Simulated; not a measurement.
# ScAs seen along its three axes

ScAs, hexagonal, space group P6₃/mmc (No. 194), with a = 4.599 Å and c = 5.334 Å. The picture shows the structure after relaxing cell and atoms with PBEsol.

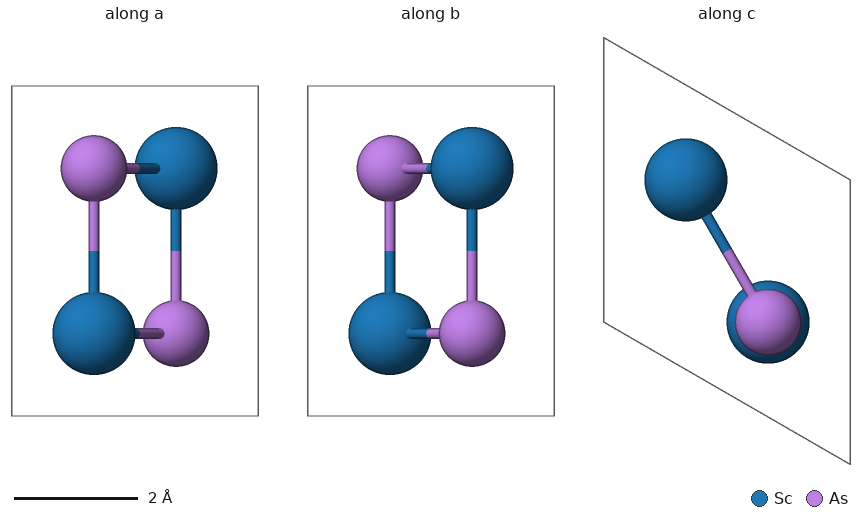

Down c the outline of the cell is a rhombus with angles of 60° and 120°, 4.60 Å on a side. The other two views show the cell's height c = 5.33 Å.

Atoms that lie behind one another merge in such a view: the 4 balls drawn show at 4 places down a, 4 places down b and 2 places down c.

The structure was constructed for the calculation and doesn't come from an experiment.

Measured cost: 96 s on 4 threads of Arm Neoverse V1, shared host (cell relaxation, PBEsol, ScAs, 4 atoms, k-mesh 6×6×4, cutoff 1142.9 eV).
